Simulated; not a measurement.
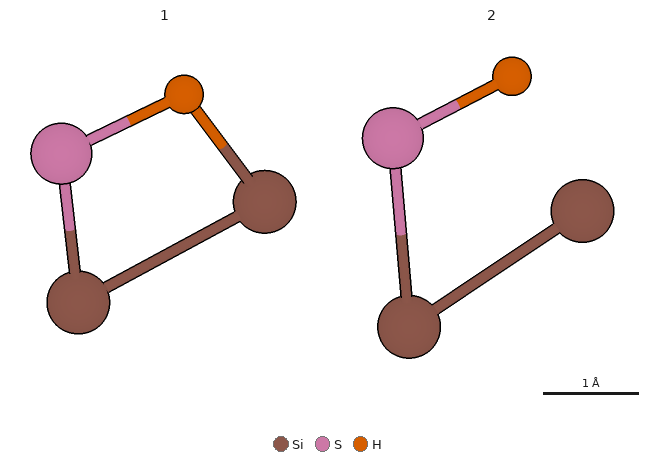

Two geometries of Si2HS (charge −1), drawn at one scale. One is the start of a relaxation, the other its converged end. The picture is a ball-and-stick view, seen at a tilt.

Theory: RKS PBE-D4/def2-SVPD. (force threshold 0.03 eV/Å; at most 250 steps)

Which geometry has the lower energy?

Structure 2 is the relaxed one. After 8 geometry steps the energy has fallen by 1.509 eV. Largest force component: 6.5 eV/Å at the start, 0.0031 eV/Å at the end. A Si atom moves most after the best rigid fit: 0.31 Å. Largest moves by element: Si 0.31 Å, H 0.22 Å, S 0.18 Å. Near-neighbour distances that change, for instance: S–Si 1.861 → 2.338 Å, H–Si 1.812 → 2.019 Å, Si–Si 2.294 → 2.225 Å, H–S 1.487 → 1.457 Å. Bond angles that change, for instance: Si–Si–S 79.5° → 71.4°, Si–S–H 97.5° → 100.9°. Cost: 12 s on 2 threads of Intel Xeon Platinum 8259CL @ 2.50GHz, on a shared host.
